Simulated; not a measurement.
# Structure of YSb

YSb in the hexagonal space group P6₃/mmc, a = 4.436 Å and c = 6.985 Å. The picture shows the structure after relaxing cell and atoms with PBE.

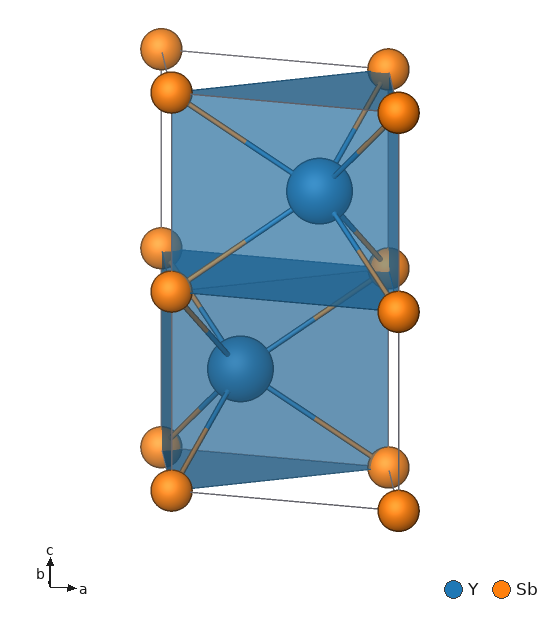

The Y atoms sit inside the shaded polyhedra. The frame is the conventional cell.

Each Y has six Sb neighbours, 3.10 Å away, at the corners of a trigonal prism. The YSb₆ trigonal prisms share edges and corners with one another. Each Sb is bound to six Y. Taken together, the bonds run through the whole crystal in three dimensions.

With 2 formula units in a cell of 119.1 Å³ the density is 5.88 g/cm³. This arrangement was built for the calculation; it isn't taken from a measured crystal.
